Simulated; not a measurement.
## Geometry relaxation, with input and output: Al4P4C (part 1 of 3)

- system: Al4P4C (slab, 9 atoms in the cell)
- method: DFT PBE+D3(BJ), scalar-relativistic, plane waves, PAW, PAW set soft_1, spin-polarised

The input holds or restrains some coordinates. Forces given for the steps count only the free coordinates. Figures and captions count atoms from 1; the log counts them from 0 in places.

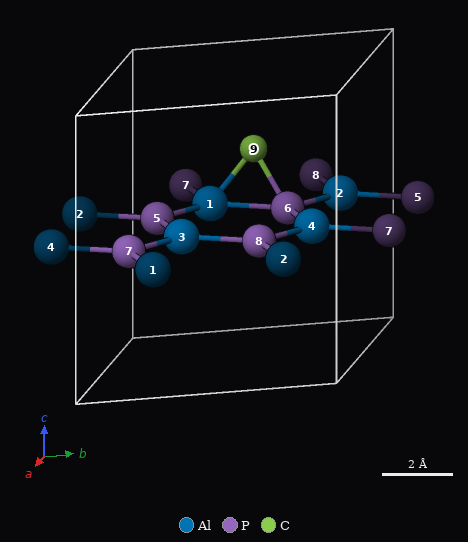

Fig. 1: The input geometry (ball-and-stick view of the cell of the calculation, with the vacuum cut short, seen slightly off an axis; neighbours outside the cell are drawn fainter; atoms are numbered from 1 in the order of the input). An atom can appear more than once, as a periodic image.

**The input**
```yaml
crystal:
  lattice:
    - [7.8526127485, -1.0e-10, 0.0]
    - [-3.9263063742, 6.8005621263, 0.0]
    - [0.0, 0.0, 15.5087552353]
  atoms:
    - { symbol: Al, position: [0.1666666667, 0.3333333333, 0.2584833647] }
    - { symbol: Al, position: [0.1666666667, 0.8333333333, 0.2584833647] }
    - { symbol: Al, position: [0.6666666667, 0.3333333333, 0.2584833647] }
    - { symbol: Al, position: [0.6666666667, 0.8333333333, 0.2584833647] }
    - { symbol: P, position: [0.3333333333, 0.1666666667, 0.2579188297] }
    - { symbol: P, position: [0.3333333333, 0.6666666667, 0.2579188297] }
    - { symbol: P, position: [0.8333333333, 0.1666666667, 0.2579188297] }
    - { symbol: P, position: [0.8333333333, 0.6666666667, 0.2579188297] }
    - { symbol: C, position: [0.1666666667, 0.5, 0.3565145463], spin: 2.0 }
basis:
  ecutwfc: 420
kpoints:
  mp_grid: { grid: [6, 6, 1] }
hamiltonian:
  xc: pbe
  pseudopotentials: { kind: paw, paw: { folder: soft_1 } }
  dispersion: d3bj
scf:
  occupations: { method: gaussian, width: 0.05 }
output:
  forces: true
  eigenvalues: true
  populations: true
  write_density: true
  write_potential: true
  elf: true
  volumetric_format: npy
magnetization:
  spin_polarized: true
relax:
  adjacent_minimum: "off"
  f_tol: 0.025
  max_steps: 16
  constraints: [{ sites: [0, 1, 2, 3, 4, 5, 6, 7] }, { sites: [8], fix: xy }]
efield:
  axis: 3
  dipole_correction: true
  ramp_width: 0.04
```

Machine: 1 thread of Intel Xeon (Granite Rapids), 32 GiB of memory available, shared host.

Run as:
```bash
dft run input.yaml --threads 1 --pin off --max-ram 3072MiB --backend cpu --events-out ev --progress --plain --runs-dir out
```

**Log**
```
Engine: dft, x86_64-unknown-linux-gnu
Pseudopotentials: kind: paw
Pseudopotential: Al, paw, valence charge 3, recommended cutoff 420 eV (normal), [file]
Pseudopotential: P, paw, valence charge 5, recommended cutoff 420 eV (normal), [file]
Pseudopotential: C, paw, valence charge 4, recommended cutoff 420 eV (normal), [file]
Functional definition: PBE
  parameter kappa = 0.804
  parameter beta = 0.06672455060314922
  exchange = pbe_x(kappa = kappa, mu = beta*pi^2/3)
  correlation = pbe_c(beta = beta)
Crystal: 9 atoms, lattice volume = 828.201 Å³
Basis set: ecut = 420 eV, 16149 PW (Γ), exchange–correlation on 108×108×216 points (8 copies of the dense FFT grid, shifted against one another)
Bands: 28, of which v1, the nominal top of the filled ones, is band 18 counted from 1 (17 counted from 0)
Symmetry: 1 space group operations
k-points: 20 of 36 (time reversal used)
Non-local potential: Al, projectors of the file, l = 0: 2, l = 1: 2, l = 2: 1
Non-local potential: P, projectors of the file, l = 0: 2, l = 1: 2, l = 2: 1
Non-local potential: C, projectors of the file, l = 0: 2, l = 1: 2, l = 2: 1
PAW form: soft (Blöchl's): semilocal exchange-correlation on the pseudo side does not see the compensation charge
PAW one-centre angular grid: Al, 110 points (default); XC on 64 Gauss nodes
PAW one-centre angular grid: P, 110 points (default); XC on 64 Gauss nodes
PAW one-centre angular grid: C, 110 points (default); XC on 64 Gauss nodes
Initial density: superposition of atomic densities (neutral atoms: chi_scale 0, normalization atom)
Starting moments: Σ|m| = 2 μB on 1 of 9 sites
Initial wavefunctions: pseudopotential atomic-orbital guess
Functional: x = pbe(κ = 0.804, μ = 0.2195149727645171), c = pbe(β = 0.06672455060314922)
SCF iter   1: F=—  HF=-5423.190434 eV  |F-HF|=—  |Δ(HF+E_count)|=         —  Δρ=1.41e-2 (↑1.33e-2 ↓1.41e-2)  dr2=1.09e1  dr2_m=1.26e-1  M=2.000 μB ∫|m|=2.141 μB  β_m=0.30  ethr=3.10e-3  p=-0.000 e·Å  D=-4.51e-8 V/Å  ΔV_dip=0.00 eV  dr2_dipole=1.36e-1  V_vac-E_F(+/−)=6.94/6.94 eV  ⟨swp⟩=11.7  Hψ=8600  notcnv=0  defer=5
efield: sawtooth ramp at fractional position 0.7872 (placed from the atoms, in the widest stretch of the axis that holds none; the zero of the levels goes with the place), width 0.0400; the density the first Hamiltonian is built on has a dipole p = -0.000 e·Å; the dipole correction subtracts the counter field D = -4.51e-8 V/Å, which shifts the + side's vacuum level by +0.00 eV against the − side's; the planar-averaged density in the ramp window peaks in size at 5.1e-8 e/Å³
preconditioner: auto → Resta (q_TF=auto, 1.618 Å⁻¹)  ε∞=1.9  [insulator: Δε(μ)=0.404 eV  Ē_g=8.131 eV  σ=0.050 eV  W_gap=1.00  n_scr=54 (ndim 8)  ℏωp=7.6 eV  f_vac=0.624  D(μ)=0.00/eV (n_scr^D=0)  ε∞_Penn≈1.9  vacuum switching on, ρ_ref=4.8e-3 e/Å³]
spin=Collinear: Resta preconditioning applied to the charge; magnetization (m = ρ↑ − ρ↓) channel mixes plain (no charge-response kernel on spin).
SCF iter   2: F=—  HF=-5420.954993 eV  |F-HF|=—  |Δ(HF+E_count)|=    2.24e0  Δρ=8.24e-3 (↑8.24e-3 ↓7.92e-3)  dr2=2.66e0  dr2_m=8.14e-2  M=2.000 μB ∫|m|=2.112 μB  β_m=0.30  ethr=3.10e-3  p=-0.202 e·Å  D=-4.40e-2 V/Å  ΔV_dip=0.68 eV  dr2_dipole=3.20e-3  V_vac-E_F(+/−)=6.13/5.45 eV  ⟨swp⟩=3.2  Hψ=2647  notcnv=0  defer=132  κ⁻¹=1.0e0(r=1)
SCF iter   3: F=—  HF=-5420.407772 eV  |F-HF|=—  |Δ(HF+E_count)|=   5.47e-1  Δρ=4.85e-3 (↑4.75e-3 ↓4.85e-3)  dr2=6.10e-1  dr2_m=4.82e-2  M=2.000 μB ∫|m|=2.110 μB  β_m=0.30  ethr=3.10e-3  p=-0.165 e·Å  D=-3.62e-2 V/Å  ΔV_dip=0.56 eV  dr2_dipole=1.01e-3  V_vac-E_F(+/−)=5.63/5.07 eV  ⟨swp⟩=2.0  Hψ=1789  notcnv=0  defer=132  κ⁻¹=1.6e-1(r=2)
SCF iter   4: F=—  HF=-5420.330257 eV  |F-HF|=—  |Δ(HF+E_count)|=   7.75e-2  Δρ=2.99e-3 (↑2.99e-3 ↓2.64e-3)  dr2=1.01e-1  dr2_m=3.17e-2  M=1.998 μB ∫|m|=2.102 μB  β_m=0.30  ethr=1.70e-3  p=-0.186 e·Å  D=-4.06e-2 V/Å  ΔV_dip=0.63 eV  dr2_dipole=1.38e-5  V_vac-E_F(+/−)=5.25/4.62 eV  ⟨swp⟩=3.1  Hψ=1971  notcnv=0  defer=132  κ⁻¹=8.2e-3(r=3)
SCF iter   5: F=—  HF=-5420.343626 eV  |F-HF|=—  |Δ(HF+E_count)|=   1.34e-2  Δρ=1.69e-3 (↑1.69e-3 ↓1.61e-3)  dr2=8.28e-3  dr2_m=1.89e-2  M=1.999 μB ∫|m|=2.099 μB  β_m=0.30  ethr=2.80e-4  p=-0.186 e·Å  D=-4.07e-2 V/Å  ΔV_dip=0.63 eV  dr2_dipole=4.16e-5  V_vac-E_F(+/−)=5.13/4.50 eV  ⟨swp⟩=3.5  Hψ=2325  notcnv=0  defer=141  κ⁻¹=6.8e-4(r=4)
SCF iter   6: F=—  HF=-5420.358785 eV  |F-HF|=—  |Δ(HF+E_count)|=   1.52e-2  Δρ=1.30e-3 (↑1.30e-3 ↓1.22e-3)  dr2=1.13e-3  dr2_m=1.17e-2  M=1.999 μB ∫|m|=2.096 μB  β_m=0.30  ethr=2.30e-5  p=-0.193 e·Å  D=-4.21e-2 V/Å  ΔV_dip=0.65 eV  dr2_dipole=2.85e-6  V_vac-E_F(+/−)=5.09/4.44 eV  ⟨swp⟩=2.0  Hψ=1717  notcnv=0  defer=141  κ⁻¹=5.3e-5(r=5)
SCF iter   7: F=—  HF=-5420.367178 eV  |F-HF|=—  |Δ(HF+E_count)|=   8.39e-3  Δρ=9.96e-4 (↑9.68e-4 ↓9.96e-4)  dr2=2.39e-4  dr2_m=7.29e-3  M=1.999 μB ∫|m|=2.093 μB  β_m=0.30  ethr=3.13e-6  p=-0.192 e·Å  D=-4.19e-2 V/Å  ΔV_dip=0.65 eV  dr2_dipole=1.83e-6  V_vac-E_F(+/−)=5.10/4.45 eV  ⟨swp⟩=2.0  Hψ=1707  notcnv=0  defer=141  κ⁻¹=2.3e-5(r=6)
SCF iter   8: F=—  HF=-5420.372390 eV  |F-HF|=—  |Δ(HF+E_count)|=   5.21e-3  Δρ=7.87e-4 (↑7.73e-4 ↓7.87e-4)  dr2=1.83e-5  dr2_m=4.62e-3  M=1.999 μB ∫|m|=2.091 μB  β_m=1.20  ethr=6.63e-7  p=-0.193 e·Å  D=-4.21e-2 V/Å  ΔV_dip=0.65 eV  dr2_dipole=2.22e-8  V_vac-E_F(+/−)=5.10/4.44 eV  ⟨swp⟩=3.0  Hψ=2028  notcnv=0  defer=141
Mixer restart at iter 8: flushing history
spin-set hold released at iteration 8 (site moments contracting): the magnetisation degrees of freedom join the quasi-Newton model from the next iteration; the mixer history was flushed
SCF iter   9: F=—  HF=-5420.380617 eV  |F-HF|=—  |Δ(HF+E_count)|=   8.23e-3  Δρ=1.74e-4 (↑1.64e-4 ↓1.74e-4)  dr2=4.82e-5  dr2_m=2.02e-4  M=2.000 μB ∫|m|=2.086 μB  β_m=1.20  ethr=4.34e-8  p=-0.193 e·Å  D=-4.21e-2 V/Å  ΔV_dip=0.65 eV  dr2_dipole=3.89e-7  V_vac-E_F(+/−)=5.09/4.44 eV  ⟨swp⟩=34.0  Hψ=19698  notcnv=0  κ⁻¹=1.0e0(r=1)
density mixer auto → broyden: gapped, with many states about μ (density of states about μ 0.29 of a free-electron gas's, 54 screened modes)
SCF iter  10: F=—  HF=-5420.381055 eV  |F-HF|=—  |Δ(HF+E_count)|=   4.38e-4  Δρ=4.80e-5 (↑3.54e-5 ↓4.80e-5)  dr2=2.90e-5  dr2_m=4.15e-6  M=2.000 μB ∫|m|=2.081 μB  β_m=1.20  ethr=5.09e-8  p=-0.193 e·Å  D=-4.22e-2 V/Å  ΔV_dip=0.65 eV  dr2_dipole=2.78e-7  V_vac-E_F(+/−)=5.09/4.43 eV  ⟨swp⟩=3.1  Hψ=2426  notcnv=0  κ⁻¹=1.8e-2(r=2)
SCF iter  11: F=—  HF=-5420.381130 eV  |F-HF|=—  |Δ(HF+E_count)|=   7.53e-5  Δρ=2.12e-5 (↑2.03e-5 ↓2.12e-5)  dr2=1.03e-5  dr2_m=4.98e-8  M=2.000 μB ∫|m|=2.079 μB  β_m=1.20  ethr=4.34e-8  p=-0.194 e·Å  D=-4.23e-2 V/Å  ΔV_dip=0.66 eV  dr2_dipole=1.08e-7  V_vac-E_F(+/−)=5.09/4.43 eV  ⟨swp⟩=16.8  Hψ=11441  notcnv=0  κ⁻¹=1.8e-3(r=3)
SCF iter  12: F=-5420.381187 eV  HF=-5420.381179 eV  |F-HF|=8.07e-6  |Δ(HF+E_count)|=   4.90e-5  Δρ=7.17e-6 (↑7.17e-6 ↓6.90e-6)  dr2=1.17e-6  dr2_m=6.89e-8  M=2.000 μB ∫|m|=2.079 μB  ethr=2.87e-8  p=-0.194 e·Å  D=-4.24e-2 V/Å  ΔV_dip=0.66 eV  dr2_dipole=1.60e-8  V_vac-E_F(+/−)=5.09/4.43 eV  ⟨swp⟩=14.8  Hψ=10350  notcnv=0
SCF 1 converged in 12 iterations: F = -5420.381187 eV  dr2 = 1.17e-6
  greatest PAW one-centre occupation: 0.778 electrons in one spin orbital (limit 2), on the P atom at site 6 (counted from 0), in its partial waves of l = 0
relax step   1: F+E_penalty+E_count = -5420.38118704 eV  Δ(F+E_penalty+E_count) = +0.000e0 eV  max|allowed force component| = 4.929e-1 eV/Å  Δτ_max = 0.0000 Å  (12 SCF iters, dr2 threshold 1.56e-5 eV, accepted)
Initial density: handed on by an earlier stage of this run
Starting moments: Σ|m| = 2 μB on 1 of 9 sites; this step starts from the density that it was given
Initial wavefunctions: those handed on with the density
iter 1 solved again at ethr=9.23e-6 eV; its pass at ethr=3.10e-3 eV (dr2=3.32e-3 eV) is discarded
SCF iter   1: F=—  HF=-5420.389805 eV  |F-HF|=—  |Δ(HF+E_count)|=         —  Δρ=3.83e-4 (↑3.41e-4 ↓3.83e-4)  dr2=3.36e-3  dr2_m=5.37e-4  M=1.999 μB ∫|m|=2.077 μB  β_m=1.20  ethr=9.23e-6  p=-0.194 e·Å  D=-4.24e-2 V/Å  ΔV_dip=0.66 eV  dr2_dipole=2.55e-5  V_vac-E_F(+/−)=5.12/4.46 eV  ⟨swp⟩=2.0  Hψ=3507  notcnv=0  defer=142
efield: sawtooth ramp at fractional position 0.7872 (handed on by an earlier solve), width 0.0400; the density the first Hamiltonian is built on has a dipole p = -0.194 e·Å; the dipole correction subtracts the counter field D = -4.24e-2 V/Å, which shifts the + side's vacuum level by +0.66 eV against the − side's; the planar-averaged density in the ramp window peaks in size at 4.7e-7 e/Å³
preconditioner: auto → Resta (q_TF=auto, 1.618 Å⁻¹)  ε∞=2.0  [insulator: Δε(μ)=0.170 eV  Ē_g=7.832 eV  σ=0.050 eV  W_gap=0.98  n_scr=54 (ndim 8)  ℏωp=7.7 eV  f_vac=0.658  D(μ)=0.04/eV (n_scr^D=0)  ε∞_Penn≈2.0  vacuum switching on, ρ_ref=4.4e-3 e/Å³]
spin=Collinear: Resta preconditioning applied to the charge; magnetization (m = ρ↑ − ρ↓) channel mixes plain (no charge-response kernel on spin).
SCF iter   2: F=—  HF=-5420.390189 eV  |F-HF|=—  |Δ(HF+E_count)|=   3.84e-4  Δρ=1.55e-4 (↑1.19e-4 ↓1.55e-4)  dr2=6.59e-4  dr2_m=2.04e-5  M=1.999 μB ∫|m|=2.077 μB  β_m=1.20  ethr=9.23e-6  p=-0.196 e·Å  D=-4.29e-2 V/Å  ΔV_dip=0.67 eV  dr2_dipole=3.94e-5  V_vac-E_F(+/−)=5.10/4.44 eV  ⟨swp⟩=2.0  Hψ=1736  notcnv=0  defer=142  κ⁻¹=1.0e0(r=1)
density mixer auto → broyden: gapped, with many states about μ (density of states about μ 0.30 of a free-electron gas's, 54 screened modes)
SCF iter   3: F=—  HF=-5420.390096 eV  |F-HF|=—  |Δ(HF+E_count)|=   9.29e-5  Δρ=8.67e-5 (↑8.15e-5 ↓8.67e-5)  dr2=2.30e-4  dr2_m=2.47e-7  M=1.999 μB ∫|m|=2.077 μB  β_m=1.20  ethr=1.83e-6  p=-0.193 e·Å  D=-4.23e-2 V/Å  ΔV_dip=0.66 eV  dr2_dipole=5.06e-6  V_vac-E_F(+/−)=5.10/4.44 eV  ⟨swp⟩=2.0  Hψ=1394  notcnv=0  defer=142  κ⁻¹=3.9e-2(r=2)
SCF iter   4: F=—  HF=-5420.390039 eV  |F-HF|=—  |Δ(HF+E_count)|=   5.73e-5  Δρ=3.33e-5 (↑2.65e-5 ↓3.33e-5)  dr2=1.59e-5  dr2_m=1.17e-6  M=1.999 μB ∫|m|=2.077 μB  β_m=1.20  ethr=6.39e-7  p=-0.191 e·Å  D=-4.17e-2 V/Å  ΔV_dip=0.65 eV  dr2_dipole=4.71e-7  V_vac-E_F(+/−)=5.09/4.44 eV  ⟨swp⟩=2.1  Hψ=1533  notcnv=0  defer=142  κ⁻¹=3.7e-3(r=3)
SCF iter   5: F=-5420.390041 eV  HF=-5420.390041 eV  |F-HF|=2.19e-7  |Δ(HF+E_count)|=   2.31e-6  Δρ=1.75e-5 (↑1.75e-5 ↓1.71e-5)  dr2=4.61e-6  dr2_m=2.19e-8  M=1.999 μB ∫|m|=2.077 μB  ethr=4.22e-8  p=-0.191 e·Å  D=-4.18e-2 V/Å  ΔV_dip=0.65 eV  dr2_dipole=1.86e-8  V_vac-E_F(+/−)=5.09/4.44 eV  ⟨swp⟩=21.5  Hψ=11821  notcnv=0
SCF 2 converged in 5 iterations: F = -5420.390041 eV  dr2 = 4.61e-6
relax step   2: F+E_penalty+E_count = -5420.39004130 eV  Δ(F+E_penalty+E_count) = -8.854e-3 eV  max|allowed force component| = 3.665e-1 eV/Å  Δτ_max = 0.0205 Å  (5 SCF iters, dr2 threshold 1.52e-5 eV, accepted)
SCF iter   1: F=—  HF=-5420.398718 eV  |F-HF|=—  |Δ(HF+E_count)|=         —  Δρ=1.12e-3 (↑9.47e-4 ↓1.12e-3)  dr2=2.86e-2  dr2_m=4.17e-3  M=1.997 μB ∫|m|=2.072 μB  β_m=1.20  ethr=7.34e-4  p=-0.191 e·Å  D=-4.18e-2 V/Å  ΔV_dip=0.65 eV  dr2_dipole=1.89e-4  V_vac-E_F(+/−)=5.17/4.52 eV  ⟨swp⟩=3.2  Hψ=2734  notcnv=0  defer=144
efield: sawtooth ramp at fractional position 0.7872 (handed on by an earlier solve), width 0.0400; the density the first Hamiltonian is built on has a dipole p = -0.191 e·Å; the dipole correction subtracts the counter field D = -4.18e-2 V/Å, which shifts the + side's vacuum level by +0.65 eV against the − side's; the planar-averaged density in the ramp window peaks in size at 5.0e-7 e/Å³
preconditioner: auto → Resta (q_TF=auto, 1.618 Å⁻¹)  ε∞=2.0  [insulator: Δε(μ)=0.125 eV  Ē_g=7.858 eV  σ=0.050 eV  W_gap=0.92  n_scr=54 (ndim 8)  ℏωp=7.7 eV  f_vac=0.659  D(μ)=0.17/eV (n_scr^D=0)  ε∞_Penn≈2.0  vacuum switching on, ρ_ref=4.5e-3 e/Å³]
spin=Collinear: Resta preconditioning applied to the charge; magnetization (m = ρ↑ − ρ↓) channel mixes plain (no charge-response kernel on spin).
SCF iter   2: F=—  HF=-5420.401271 eV  |F-HF|=—  |Δ(HF+E_count)|=   2.55e-3  Δρ=4.55e-4 (↑3.52e-4 ↓4.55e-4)  dr2=5.62e-3  dr2_m=1.75e-4  M=1.994 μB ∫|m|=2.069 μB  β_m=1.20  ethr=7.95e-5  p=-0.198 e·Å  D=-4.32e-2 V/Å  ΔV_dip=0.67 eV  dr2_dipole=3.05e-4  V_vac-E_F(+/−)=5.12/4.45 eV  ⟨swp⟩=2.0  Hψ=2329  notcnv=0  defer=142  κ⁻¹=1.0e0(r=1)
density mixer auto → broyden: gapped, with many states about μ (density of states about μ 0.31 of a free-electron gas's, 54 screened modes)
SCF iter   3: F=—  HF=-5420.400477 eV  |F-HF|=—  |Δ(HF+E_count)|=   7.93e-4  Δρ=2.52e-4 (↑2.40e-4 ↓2.52e-4)  dr2=1.98e-3  dr2_m=1.79e-6  M=1.993 μB ∫|m|=2.069 μB  β_m=1.20  ethr=1.56e-5  p=-0.189 e·Å  D=-4.14e-2 V/Å  ΔV_dip=0.64 eV  dr2_dipole=4.41e-5  V_vac-E_F(+/−)=5.10/4.46 eV  ⟨swp⟩=1.8  Hψ=1255  notcnv=0  defer=142  κ⁻¹=4.0e-2(r=2)
SCF iter   4: F=—  HF=-5420.399970 eV  |F-HF|=—  |Δ(HF+E_count)|=   5.07e-4  Δρ=9.91e-5 (↑7.45e-5 ↓9.91e-5)  dr2=1.46e-4  dr2_m=1.01e-5  M=1.992 μB ∫|m|=2.068 μB  β_m=1.20  ethr=5.51e-6  p=-0.182 e·Å  D=-3.97e-2 V/Å  ΔV_dip=0.62 eV  dr2_dipole=6.11e-6  V_vac-E_F(+/−)=5.08/4.47 eV  ⟨swp⟩=2.1  Hψ=1588  notcnv=0  defer=142  κ⁻¹=3.7e-3(r=3)
SCF iter   5: F=—  HF=-5420.399982 eV  |F-HF|=—  |Δ(HF+E_count)|=   1.14e-5  Δρ=5.23e-5 (↑5.23e-5 ↓5.17e-5)  dr2=4.30e-5  dr2_m=1.60e-7  M=1.993 μB ∫|m|=2.068 μB  β_m=1.20  ethr=4.06e-7  p=-0.183 e·Å  D=-4.00e-2 V/Å  ΔV_dip=0.62 eV  dr2_dipole=3.55e-7  V_vac-E_F(+/−)=5.08/4.46 eV  ⟨swp⟩=2.0  Hψ=1589  notcnv=0  defer=142  κ⁻¹=9.3e-4(r=4)
SCF iter   6: F=—  HF=-5420.399984 eV  |F-HF|=—  |Δ(HF+E_count)|=   2.17e-6  Δρ=2.57e-5 (↑2.56e-5 ↓2.57e-5)  dr2=1.01e-5  dr2_m=1.29e-7  M=1.993 μB ∫|m|=2.068 μB  β_m=1.20  ethr=1.19e-7  p=-0.183 e·Å  D=-3.99e-2 V/Å  ΔV_dip=0.62 eV  dr2_dipole=9.45e-10  V_vac-E_F(+/−)=5.08/4.46 eV  ⟨swp⟩=1.3  Hψ=1187  notcnv=0  defer=142  κ⁻¹=2.6e-4(r=5)
SCF iter   7: F=-5420.399986 eV  HF=-5420.399986 eV  |F-HF|=8.52e-8  |Δ(HF+E_count)|=   1.68e-6  Δρ=6.11e-6 (↑5.54e-6 ↓6.11e-6)  dr2=7.37e-7  dr2_m=3.65e-8  M=1.993 μB ∫|m|=2.068 μB  ethr=2.33e-8  p=-0.183 e·Å  D=-3.99e-2 V/Å  ΔV_dip=0.62 eV  dr2_dipole=2.10e-9  V_vac-E_F(+/−)=5.08/4.46 eV  ⟨swp⟩=22.9  Hψ=11754  notcnv=0
SCF 3 converged in 7 iterations: F = -5420.399986 eV  dr2 = 7.37e-7
  greatest PAW one-centre occupation: 0.779 electrons in one spin orbital (limit 2), on the P atom at site 6 (counted from 0), in its partial waves of l = 0
relax step   3: F+E_penalty+E_count = -5420.39998584 eV  Δ(F+E_penalty+E_count) = -9.945e-3 eV  max|allowed force component| = 3.388e-2 eV/Å  Δτ_max = 0.0577 Å  (7 SCF iters, dr2 threshold 8.39e-6 eV, accepted)
```
